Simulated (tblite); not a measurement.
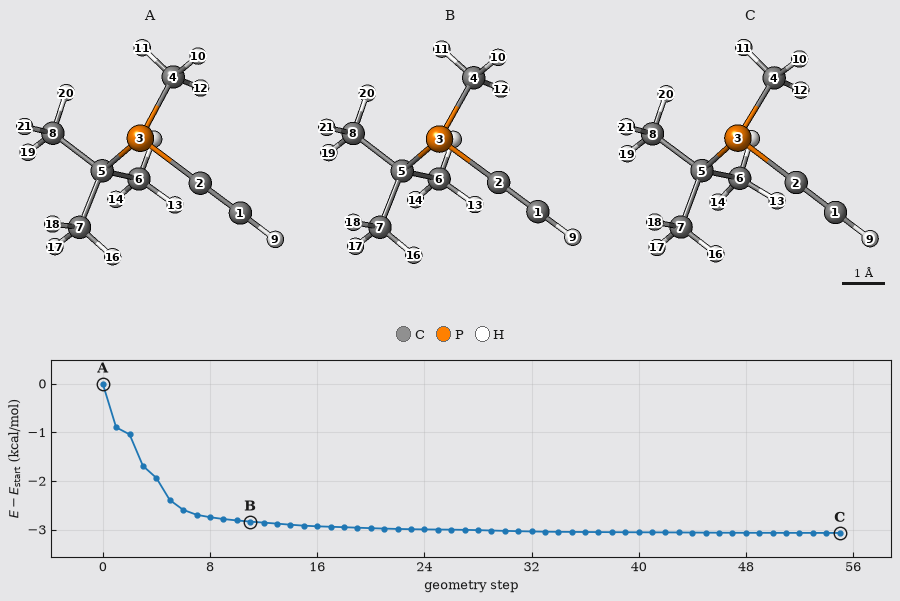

Frames of a relaxation of C₇H₁₃P, marked on the history of the run. The picture is a ball-and-stick view, seen at a tilt.

Computed with GFN2-xTB geometry optimisation, gas phase (tblite 0.8.0). 

### What happens along the run?

The largest move after the best rigid fit is that of an H atom, 0.15 Å. Largest moves by element: H 0.15 Å, C 0.13 Å, P 0.06 Å. Some distances before and after: C–P 1.815 → 1.768 Å, C–P 1.840 → 1.857 Å, C–C 1.543 → 1.528 Å, C–H 1.063 → 1.051 Å. Bond angles that change, for instance: C–C–P 178.4° → 173.4°, C–P–C 102.2° → 98.1°, C–P–C 100.2° → 96.5°. After 55 geometry steps the energy has fallen by 3.07 kcal/mol. From step 0 to 11: a C atom moves most (0.12 Å), energy −2.84 kcal/mol. From step 11 to 55: an H atom moves most (0.11 Å), energy −0.23 kcal/mol.

| step | E − E(0), kcal/mol |
| --- | --- |
| 0 | 0.00 |
| 1 | -0.90 |
| 2 | -1.04 |
| 3 | -1.69 |
| 4 | -1.94 |
| 5 | -2.39 |
| 6 | -2.59 |
| 7 | -2.70 |
| 8 | -2.75 |
| 9 | -2.78 |
| 10 | -2.81 |
| 12 | -2.86 |
| 15 | -2.92 |
| 17 | -2.94 |
| 19 | -2.96 |
| 22 | -2.99 |
| 24 | -3.00 |
| 27 | -3.01 |
| 29 | -3.02 |
| 31 | -3.03 |
| 34 | -3.05 |
| 36 | -3.05 |
| 38 | -3.05 |
| 41 | -3.06 |
| 43 | -3.06 |
| 46 | -3.06 |
| 48 | -3.07 |
| 50 | -3.07 |
| 53 | -3.07 |
| 55 | -3.07 |

The GFN2-xTB geometry optimisation behind this (21 atoms in its input) needed 0.43 s of wall time on one thread of Arm Neoverse V1, with a peak memory of 0.18 GiB. The host was shared with other jobs.
